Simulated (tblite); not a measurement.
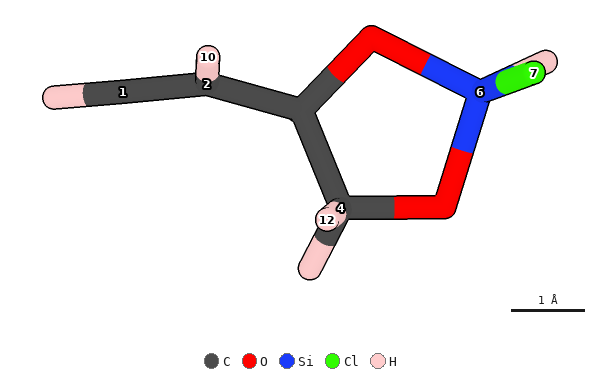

Fig. 1: The starting structure (stick view, seen on its broad side; atoms are numbered from 1 in the order of the input). Bond lengths as drawn: Cl–Si 2.03 Å, C–C 1.32 to 1.55 Å, C–H 1.06 to 1.10 Å, C–O 1.44 to 1.45 Å, H–Si 1.47 Å and O–Si 1.67 to 1.69 Å.

C4H6ClO2Si: geometry relaxation (part 1 of 4)

The run: geometry relaxation of C4H6ClO2Si, multiplicity 2. Method and program: GFN2-xTB geometry optimisation, gas phase (tblite 0.8.0).

It belongs to a series of runs on one base structure; here: H removed from sp2 C.

## The input
```
{"job": {"kind": "relax", "xc": "GFN2-xTB", "basis": "xTB"}, "charge": 0, "multiplicity": 2}
C      2.828200     0.077500     0.356100
C      1.650500     0.516400    -0.045800
C      0.346100    -0.052800     0.407500
C     -0.311900    -0.959300    -0.666300
O     -1.725500    -0.998000    -0.380900
Si    -2.119300     0.472600     0.305500
Cl    -2.907800     1.650000    -1.153900
O     -0.569000     1.049500     0.626600
H      3.781700    -0.264900     0.682400
H      1.620100     1.328000    -0.747800
H      0.440700    -0.588400     1.355900
H     -0.165500    -0.595900    -1.678300
H      0.086300    -1.983100    -0.596100
H     -2.955400     0.347900     1.513100
```

The first line tells a small driver script what to run in tblite; the rest is the geometry in Å.

Machine: 1 CPU thread, shared host.

Launch command:
```bash
OMP_NUM_THREADS=1 python <driver script> task.json out
```

## Output
```
step      E/eV     max force
  0    -708.32339    3.136
  1    -708.44864    3.180
  2    -708.52465    0.611
  3    -708.54243    0.363
  4    -708.55401    0.243
  5    -708.55793    0.259
  6    -708.56897    0.215
  7    -708.57386    0.164
  8    -708.57711    0.141
  9    -708.57969    0.165
 10    -708.58385    0.177
 11    -708.58939    0.200
 12    -708.59687    0.299
 13    -708.60678    0.359
 14    -708.61989    0.347
 15    -708.63692    0.428
 16    -708.66006    0.374
 17    -708.67279    0.299
 18    -708.68087    0.281
 19    -708.68844    0.235
 20    -708.69666    0.238
 21    -708.70667    0.279
 22    -708.71515    0.282
 23    -708.72516    0.249
 24    -708.73548    0.220
 25    -708.74520    0.207
 26    -708.75173    0.185
 27    -708.75537    0.149
 28    -708.75779    0.146
 29    -708.75943    0.119
 30    -708.76036    0.145
 31    -708.76129    0.080
 32    -708.76185    0.071
 33    -708.76225    0.062
 34    -708.76251    0.038
 35    -708.76274    0.030
 36    -708.76288    0.028
 37    -708.76301    0.034
 38    -708.76315    0.035
 39    -708.76329    0.029
 40    -708.76339    0.023
 41    -708.76347    0.025
 42    -708.76355    0.027
 43    -708.76368    0.033
 44    -708.76383    0.032
 45    -708.76400    0.033
 46    -708.76419    0.040
 47    -708.76445    0.046
 48    -708.76481    0.056
 49    -708.76523    0.052
 50    -708.76558    0.059
 51    -708.76588    0.064
 52    -708.76628    0.064
 53    -708.76684    0.062
 54    -708.76747    0.069
 55    -708.76799    0.082
 56    -708.76834    0.064
 57    -708.76840    0.106
 58    -708.76909    0.056
 59    -708.76959    0.049
 60    -708.77116    0.062
 61    -708.77196    0.112
 62    -708.77307    0.092
 63    -708.77562    0.086
 64    -708.77784    0.114
 65    -708.77855    0.116
 66    -708.77996    0.127
 67    -708.78122    0.099
 68    -708.78277    0.084
 69    -708.78374    0.087
 70    -708.78489    0.062
 71    -708.78555    0.068
 72    -708.78609    0.077
 73    -708.78643    0.072
 74    -708.78708    0.074
 75    -708.78787    0.091
 76    -708.78935    0.131
 77    -708.79020    0.125
 78    -708.79115    0.083
 79    -708.79203    0.074
 80    -708.79291    0.069
 81    -708.79369    0.076
 82    -708.79430    0.067
 83    -708.79482    0.052
 84    -708.79529    0.046
 85    -708.79577    0.054
 86    -708.79622    0.055
 87    -708.79662    0.047
 88    -708.79689    0.034
 89    -708.79705    0.029
 90    -708.79716    0.027
 91    -708.79724    0.023
 92    -708.79729    0.018
 93    -708.79732    0.010
 94    -708.79733    0.007
```

## Trajectory as extended XYZ (Å, eV, eV/Å), 57 of the 95 frames kept, from step=0 to step=94
```
14
Properties=species:S:1:pos:R:3:forces:R:3 step=0 energy=-708.32339
C     2.8282    0.0775    0.3561   -1.3960   0.5180  -0.4300
C     1.6505    0.5164   -0.0458    2.7900  -1.1310   0.8790
C     0.3461   -0.0528    0.4075   -0.9330   0.8070  -0.3340
C    -0.3119   -0.9593   -0.6663   -0.5020  -0.6390   0.8590
O    -1.7255   -0.9980   -0.3809    0.9810   1.0540   0.3460
Si   -2.1193    0.4726    0.3055    0.4010   0.3600  -0.2530
Cl   -2.9078    1.6500   -1.1539    0.1000  -0.2480   0.5030
O    -0.5690    1.0495    0.6266   -0.8860  -1.5510  -0.3800
H     3.7817   -0.2649    0.6824   -0.5140   0.1510  -0.1550
H     1.6201    1.3280   -0.7478   -0.4060   0.3340  -0.3070
H     0.4407   -0.5884    1.3559    0.0420  -0.0750  -0.1070
H    -0.1655   -0.5959   -1.6783    0.0620   0.2500  -0.0680
H     0.0863   -1.9831   -0.5961   -0.1730   0.2320   0.0030
H    -2.9554    0.3479    1.5131    0.4340  -0.0610  -0.5580
14
Properties=species:S:1:pos:R:3:forces:R:3 step=2 energy=-708.52465
C     2.8311    0.0762    0.3586   -0.5680   0.1730  -0.1450
C     1.6883    0.5024   -0.0373    0.0380   0.0810  -0.1050
C     0.3252   -0.0347    0.4006    0.3540  -0.2290   0.0810
C    -0.3227   -0.9718   -0.6474    0.1930   0.2770  -0.1760
O    -1.7008   -0.9698   -0.3706    0.0250   0.2220   0.1930
Si   -2.1112    0.4826    0.2980   -0.2870   0.1310  -0.1790
Cl   -2.9054    1.6433   -1.1393   -0.0340  -0.0350   0.2610
O    -0.5919    1.0091    0.6163   -0.1440  -0.1540  -0.0460
H     3.7613   -0.2587    0.6761    0.3790  -0.1800   0.1490
H     1.6085    1.3333   -0.7529   -0.1930  -0.1490   0.1020
H     0.4414   -0.5892    1.3509   -0.0150   0.1010  -0.2600
H    -0.1640   -0.5903   -1.6763    0.0140  -0.0220   0.3950
H     0.0817   -1.9788   -0.5951   -0.0770  -0.1480   0.1280
H    -2.9423    0.3460    1.4962    0.3150  -0.0670  -0.3980
14
Properties=species:S:1:pos:R:3:forces:R:3 step=3 energy=-708.54243
C     2.8281    0.0767    0.3584   -0.2570   0.0750  -0.0530
C     1.6873    0.5044   -0.0398    0.0310  -0.0060  -0.0090
C     0.3291   -0.0370    0.4015    0.1730  -0.0810  -0.0630
C    -0.3205   -0.9683   -0.6489    0.1500   0.0410   0.0570
O    -1.6990   -0.9649   -0.3672    0.0400   0.0980   0.0980
Si   -2.1149    0.4850    0.2950   -0.1450   0.0850  -0.1610
Cl   -2.9057    1.6424   -1.1347   -0.0890   0.0450   0.1620
O    -0.5953    1.0044    0.6149   -0.0190  -0.0740  -0.0020
H     3.7643   -0.2605    0.6774    0.1390  -0.0910   0.0650
H     1.6050    1.3312   -0.7515   -0.1950  -0.0410   0.0070
H     0.4412   -0.5878    1.3468    0.0200   0.0150  -0.1190
H    -0.1637   -0.5903   -1.6704    0.0430   0.0520   0.1940
H     0.0804   -1.9808   -0.5931   -0.1120  -0.0430   0.1040
H    -2.9369    0.3449    1.4895    0.2190  -0.0750  -0.2790
14
Properties=species:S:1:pos:R:3:forces:R:3 step=5 energy=-708.55793
C     2.8244    0.0771    0.3592    0.0800  -0.0190   0.0290
C     1.6867    0.5057   -0.0424   -0.0040  -0.0140   0.0050
C     0.3354   -0.0394    0.3985   -0.0400   0.0230   0.0100
C    -0.3144   -0.9668   -0.6442   -0.0080  -0.0740   0.0770
O    -1.6935   -0.9570   -0.3608    0.0130  -0.1140  -0.0470
Si   -2.1197    0.4908    0.2845    0.1570   0.0010  -0.1040
Cl   -2.9116    1.6455   -1.1245   -0.1770   0.1870  -0.0280
O    -0.5984    0.9959    0.6134    0.1170   0.0940   0.0210
H     3.7664   -0.2639    0.6793   -0.0920   0.0010  -0.0160
H     1.5920    1.3293   -0.7516   -0.1380   0.0300  -0.0520
H     0.4429   -0.5872    1.3396    0.0670  -0.0570   0.0400
H    -0.1607   -0.5866   -1.6589    0.0770   0.0640   0.0130
H     0.0735   -1.9837   -0.5867   -0.0740  -0.0360   0.0820
H    -2.9235    0.3399    1.4723    0.0220  -0.0880  -0.0310
14
Properties=species:S:1:pos:R:3:forces:R:3 step=7 energy=-708.57386
C     2.8225    0.0781    0.3608    0.0740   0.0430  -0.0460
C     1.6864    0.5062   -0.0457   -0.0150   0.0180  -0.0410
C     0.3407   -0.0418    0.3993   -0.0620   0.0200   0.1450
C    -0.3080   -0.9708   -0.6335   -0.0830  -0.0540  -0.0710
O    -1.6870   -0.9605   -0.3589   -0.0400   0.0190  -0.0970
Si   -2.1087    0.4983    0.2603    0.1040   0.0360   0.0300
Cl   -2.9390    1.6710   -1.1152   -0.0680   0.1000   0.0030
O    -0.5890    0.9978    0.6135    0.0220   0.0340  -0.0710
H     3.7622   -0.2693    0.6812   -0.0950   0.0170  -0.0160
H     1.5613    1.3288   -0.7565    0.0130  -0.0340   0.0090
H     0.4527   -0.5924    1.3356    0.0540  -0.0340   0.1510
H    -0.1479   -0.5764   -1.6421    0.0820  -0.0610  -0.0400
H     0.0579   -1.9931   -0.5691    0.0520  -0.0430   0.0200
H    -2.9047    0.3236    1.4481   -0.0380  -0.0600   0.0240
14
Properties=species:S:1:pos:R:3:forces:R:3 step=8 energy=-708.57711
C     2.8228    0.0799    0.3596    0.0160   0.0800  -0.0860
C     1.6862    0.5065   -0.0471   -0.0330  -0.0090  -0.0120
C     0.3408   -0.0421    0.4029   -0.0160  -0.0340   0.0820
C    -0.3082   -0.9733   -0.6324   -0.0250  -0.0180  -0.0280
O    -1.6870   -0.9618   -0.3613   -0.0430   0.1000  -0.0900
Si   -2.1033    0.5007    0.2552   -0.0200   0.0520   0.0370
Cl   -2.9478    1.6802   -1.1133   -0.0060   0.0360   0.0620
O    -0.5852    1.0004    0.6121   -0.0110  -0.0060  -0.0710
H     3.7592   -0.2704    0.6814   -0.0430  -0.0040   0.0050
H     1.5541    1.3280   -0.7576    0.0350  -0.0370   0.0100
H     0.4565   -0.5947    1.3388    0.0260   0.0050   0.1290
H    -0.1426   -0.5753   -1.6393    0.0740  -0.0940  -0.0310
H     0.0553   -1.9965   -0.5642    0.0610  -0.0260   0.0020
H    -2.9014    0.3180    1.4432   -0.0150  -0.0440  -0.0090
14
Properties=species:S:1:pos:R:3:forces:R:3 step=10 energy=-708.58385
C     2.8251    0.0892    0.3507   -0.0170   0.1200  -0.1290
C     1.6827    0.5054   -0.0493   -0.0450  -0.0580   0.0500
C     0.3398   -0.0457    0.4131    0.0460  -0.0890  -0.0820
C    -0.3094   -0.9789   -0.6310    0.0910   0.0300   0.0780
O    -1.6898   -0.9564   -0.3727    0.0060   0.1510  -0.0850
Si   -2.0970    0.5084    0.2490   -0.1650   0.0300   0.0000
Cl   -2.9626    1.6983   -1.1050    0.0660  -0.0280   0.1280
O    -0.5793    1.0042    0.6052   -0.0340  -0.0610   0.0030
H     3.7510   -0.2729    0.6823    0.0260  -0.0530   0.0490
H     1.5446    1.3244   -0.7593    0.0150  -0.0220  -0.0110
H     0.4644   -0.5975    1.3533   -0.0490   0.0940   0.0030
H    -0.1280   -0.5810   -1.6371    0.0550  -0.1210   0.0270
H     0.0550   -2.0034   -0.5561    0.0020   0.0240  -0.0060
H    -2.8973    0.3053    1.4346    0.0030  -0.0180  -0.0270
14
Properties=species:S:1:pos:R:3:forces:R:3 step=12 energy=-708.59687
C     2.8348    0.1182    0.3218    0.1030   0.1290  -0.1420
C     1.6721    0.4995   -0.0516    0.0460  -0.0430   0.0530
C     0.3392   -0.0583    0.4296    0.0470   0.0080  -0.1890
C    -0.3064   -0.9889   -0.6232    0.1240   0.0450   0.0930
O    -1.6933   -0.9311   -0.4046    0.1010   0.0170  -0.1060
Si   -2.0947    0.5269    0.2366   -0.1070  -0.0980  -0.0170
Cl   -2.9878    1.7344   -1.0764    0.0850  -0.0020   0.0960
O    -0.5719    1.0044    0.5906   -0.0400  -0.0610   0.1670
H     3.7323   -0.2820    0.6881   -0.0230  -0.1070   0.0990
H     1.5257    1.3141   -0.7633   -0.0610  -0.0180  -0.0230
H     0.4762   -0.5946    1.3837   -0.1570   0.1680  -0.1910
H    -0.0920   -0.6040   -1.6297    0.0480  -0.1000   0.0830
H     0.0544   -2.0160   -0.5391   -0.1290   0.0430   0.0370
H    -2.8891    0.2772    1.4152   -0.0370   0.0200   0.0410
14
Properties=species:S:1:pos:R:3:forces:R:3 step=13 energy=-708.60678
C     2.8459    0.1439    0.2958    0.2030   0.1060  -0.1240
C     1.6653    0.4943   -0.0527    0.1530   0.0110   0.0090
C     0.3396   -0.0674    0.4382    0.0280   0.1260  -0.1580
C    -0.3014   -0.9954   -0.6154    0.0690   0.0290   0.0190
O    -1.6930   -0.9099   -0.4318    0.1410  -0.1150  -0.1170
Si   -2.0957    0.5390    0.2270    0.0160  -0.1980   0.0100
Cl   -3.0045    1.7616   -1.0512    0.0710   0.0450   0.0400
O    -0.5684    1.0014    0.5831   -0.0430  -0.0180   0.2510
H     3.7166   -0.2917    0.6951   -0.1380  -0.1080   0.1020
H     1.5097    1.3052   -0.7666   -0.1000  -0.0270  -0.0160
H     0.4809   -0.5878    1.4021   -0.1920   0.1540  -0.2620
H    -0.0630   -0.6250   -1.6215    0.0580  -0.0600   0.0700
H     0.0509   -2.0248   -0.5252   -0.1960   0.0170   0.0860
H    -2.8836    0.2560    1.4010   -0.0690   0.0390   0.0900
14
Properties=species:S:1:pos:R:3:forces:R:3 step=15 energy=-708.63692
C     2.8802    0.2022    0.2350    0.2650  -0.0860   0.0530
C     1.6629    0.4850   -0.0543    0.2360   0.2160  -0.1630
C     0.3428   -0.0777    0.4454    0.0050   0.3260   0.0560
C    -0.2873   -1.0051   -0.6003   -0.0780  -0.0430  -0.1960
O    -1.6829   -0.8699   -0.4935    0.0800  -0.2970  -0.0880
Si   -2.1007    0.5505    0.2113    0.2880  -0.3080   0.0720
Cl   -3.0283    1.8145   -0.9959    0.0350   0.1140  -0.0570
O    -0.5681    0.9911    0.5831   -0.0280   0.1220   0.2540
H     3.6752   -0.3170    0.7149   -0.3730  -0.0010   0.0050
H     1.4747    1.2849   -0.7733   -0.0940  -0.0230  -0.0110
H     0.4767   -0.5631    1.4222   -0.1160  -0.0350  -0.1730
H    -0.0016   -0.6731   -1.6020    0.1160   0.0490  -0.0980
H     0.0331   -2.0407   -0.4930   -0.2260  -0.0770   0.1990
H    -2.8772    0.2180    1.3783   -0.1100   0.0420   0.1470
14
Properties=species:S:1:pos:R:3:forces:R:3 step=17 energy=-708.67279
C     2.9095    0.2334    0.1998    0.0170  -0.1830   0.1540
C     1.6782    0.4909   -0.0607    0.0050   0.2440  -0.1650
C     0.3491   -0.0643    0.4401   -0.0310   0.1420   0.1400
C    -0.2762   -1.0076   -0.6000   -0.0560  -0.0110  -0.1940
O    -1.6707   -0.8661   -0.5317   -0.0110  -0.0680   0.0360
Si   -2.0967    0.5319    0.2094    0.1040  -0.0380   0.0710
Cl   -3.0276    1.8408   -0.9672    0.1240  -0.0460   0.0470
O    -0.5733    0.9903    0.6070   -0.0330   0.0410  -0.0410
H     3.6368   -0.3366    0.7320   -0.2950   0.0380  -0.0330
H     1.4531    1.2748   -0.7794    0.0140   0.1200  -0.1230
H     0.4589   -0.5453    1.4114    0.1040  -0.2210   0.0870
H     0.0360   -0.6986   -1.5978    0.1350   0.0300  -0.2010
H     0.0056   -2.0499   -0.4646   -0.0610  -0.0620   0.1990
H    -2.8834    0.2059    1.3796   -0.0160   0.0130   0.0210
14
Properties=species:S:1:pos:R:3:forces:R:3 step=18 energy=-708.68087
C     2.9081    0.2225    0.2093   -0.2090   0.1050  -0.1040
C     1.6863    0.5015   -0.0652   -0.2290   0.1050  -0.0240
C     0.3498   -0.0515    0.4366   -0.0060  -0.1060   0.0350
C    -0.2772   -1.0047   -0.6094    0.0800   0.0390  -0.0130
O    -1.6700   -0.8815   -0.5242   -0.0510   0.1110   0.0640
Si   -2.0920    0.5179    0.2171   -0.1250   0.1020   0.0550
Cl   -3.0136    1.8295   -0.9751    0.1450  -0.1060   0.0990
O    -0.5768    0.9946    0.6173    0.0010  -0.0440  -0.1350
H     3.6313   -0.3360    0.7324    0.0060  -0.2060   0.1910
H     1.4586    1.2814   -0.7825    0.0520   0.1860  -0.1780
H     0.4541   -0.5512    1.4002    0.1560  -0.1640   0.0800
H     0.0314   -0.6911   -1.6089    0.0920  -0.0330  -0.1320
H    -0.0007   -2.0485   -0.4607    0.0400   0.0190   0.1200
H    -2.8900    0.2165    1.3909    0.0500  -0.0070  -0.0590
14
Properties=species:S:1:pos:R:3:forces:R:3 step=20 energy=-708.69666
C     2.9106    0.2400    0.1902   -0.1920  -0.1050   0.0940
C     1.6800    0.5100   -0.0719   -0.0460   0.0650   0.0020
C     0.3503   -0.0540    0.4460    0.0610  -0.0860  -0.1270
C    -0.2723   -1.0088   -0.6109    0.0570   0.0350   0.0680
O    -1.6684   -0.8679   -0.5438    0.1130   0.0860   0.0130
Si   -2.0912    0.5233    0.2148   -0.0660  -0.0020   0.0090
Cl   -3.0159    1.8468   -0.9518    0.1110  -0.0510   0.0440
O    -0.5749    0.9938    0.6118    0.0390  -0.0550   0.0080
H     3.6036   -0.3496    0.7437   -0.2180   0.0210  -0.0150
H     1.4471    1.2850   -0.7957    0.0330   0.1140  -0.0990
H     0.4636   -0.5570    1.4138    0.1010  -0.0340  -0.1090
H     0.0619   -0.7079   -1.6127   -0.0050  -0.0930   0.0680
H    -0.0083   -2.0555   -0.4372   -0.0050   0.1160   0.0450
H    -2.8867    0.2015    1.3817    0.0170  -0.0120   0.0000
14
Properties=species:S:1:pos:R:3:forces:R:3 step=22 energy=-708.71515
C     2.8955    0.2430    0.1839   -0.0620  -0.1090   0.1340
C     1.6712    0.5358   -0.0844   -0.0290  -0.0070  -0.0510
C     0.3555   -0.0518    0.4420    0.0320   0.0290  -0.1240
C    -0.2621   -1.0061   -0.6153   -0.0140  -0.0320   0.1090
O    -1.6575   -0.8583   -0.5527    0.0690   0.0080  -0.1060
Si   -2.0922    0.5168    0.2219    0.1320  -0.0460   0.0150
Cl   -2.9932    1.8469   -0.9315   -0.0400   0.1250  -0.1060
O    -0.5759    0.9877    0.6150    0.0770  -0.0340   0.1310
H     3.5557   -0.3678    0.7605   -0.2550   0.0920  -0.0770
H     1.4442    1.3061   -0.8212    0.0300  -0.0140   0.0640
H     0.4783   -0.5717    1.4051    0.1070   0.1080  -0.2110
H     0.0874   -0.7256   -1.6217   -0.0800  -0.1370   0.1880
H    -0.0209   -2.0514   -0.4058    0.0760   0.0870  -0.0670
H    -2.8867    0.1959    1.3820   -0.0430  -0.0680   0.1010
14
Properties=species:S:1:pos:R:3:forces:R:3 step=24 energy=-708.73548
C     2.8742    0.2493    0.1759    0.0650  -0.0550   0.1070
C     1.6594    0.5653   -0.1046   -0.0140  -0.0520  -0.1290
C     0.3653   -0.0462    0.4289   -0.0360   0.1260   0.0290
C    -0.2479   -1.0063   -0.6119   -0.1160  -0.0720  -0.0300
O    -1.6395   -0.8430   -0.5790   -0.0790   0.0060  -0.1030
Si   -2.0850    0.5065    0.2294    0.0670   0.0540   0.0120
Cl   -2.9710    1.8634   -0.9073   -0.0530   0.1000  -0.0860
O    -0.5719    0.9775    0.6316   -0.0080   0.0330   0.1490
H     3.4753   -0.3903    0.7816   -0.1430   0.0630  -0.0430
H     1.4368    1.3292   -0.8488    0.0230  -0.0370   0.1230
H     0.5043   -0.5782    1.3790    0.1760   0.1150  -0.0650
H     0.1212   -0.7627   -1.6169   -0.0600  -0.1110   0.0810
H    -0.0338   -2.0444   -0.3661    0.1630  -0.0890  -0.0740
H    -2.8881    0.1792    1.3862    0.0150  -0.0790   0.0310
14
Properties=species:S:1:pos:R:3:forces:R:3 step=25 energy=-708.74520
C     2.8642    0.2561    0.1700    0.0870  -0.0420   0.0860
C     1.6524    0.5763   -0.1178    0.0130  -0.0540  -0.1270
C     0.3697   -0.0431    0.4242   -0.0470   0.1090   0.0560
C    -0.2430   -1.0102   -0.6076   -0.1280  -0.0540  -0.0780
O    -1.6319   -0.8298   -0.6014   -0.0950   0.0240  -0.0450
Si   -2.0792    0.5065    0.2303   -0.0350   0.0740  -0.0150
Cl   -2.9666    1.8819   -0.8924   -0.0050   0.0200  -0.0210
O    -0.5680    0.9728    0.6421   -0.0770   0.0660   0.1470
H     3.4264   -0.4010    0.7914   -0.0530   0.0290  -0.0070
H     1.4297    1.3381   -0.8600    0.0070   0.0040   0.0800
H     0.5252   -0.5767    1.3678    0.1830   0.0920   0.0270
H     0.1425   -0.7895   -1.6085   -0.0350  -0.0770  -0.0190
H    -0.0358   -2.0447   -0.3457    0.1190  -0.1360  -0.0410
H    -2.8863    0.1627    1.3852    0.0650  -0.0550  -0.0430
14
Properties=species:S:1:pos:R:3:forces:R:3 step=27 energy=-708.75537
C     2.8543    0.2646    0.1647    0.0060   0.0040   0.0040
C     1.6451    0.5836   -0.1378    0.0250  -0.0240  -0.0380
C     0.3726   -0.0382    0.4223   -0.0250   0.0090   0.0150
C    -0.2431   -1.0186   -0.6029   -0.0230   0.0010  -0.0260
O    -1.6267   -0.8088   -0.6318   -0.0390   0.0090   0.0310
Si   -2.0745    0.5135    0.2271   -0.0830   0.0170  -0.0390
Cl   -2.9666    1.9091   -0.8727    0.0400  -0.0440   0.0270
O    -0.5660    0.9697    0.6592   -0.0850   0.0220   0.1040
H     3.3671   -0.4120    0.8023    0.0810  -0.0470   0.0660
H     1.4189    1.3479   -0.8697    0.0000   0.0640  -0.0200
H     0.5613   -0.5694    1.3602    0.1120   0.0770   0.0610
H     0.1680   -0.8268   -1.5971   -0.0300  -0.0270  -0.1000
H    -0.0327   -2.0518   -0.3233   -0.0500  -0.0410  -0.0040
H    -2.8783    0.1366    1.3774    0.0710  -0.0170  -0.0810
```

Cost: the GFN2-xTB geometry optimisation behind this (14 atoms in its input) needed 0.63 s of wall time on one thread of Arm Neoverse V2, with a peak memory of 0.18 GiB. The machine was shared, so the time is rough.
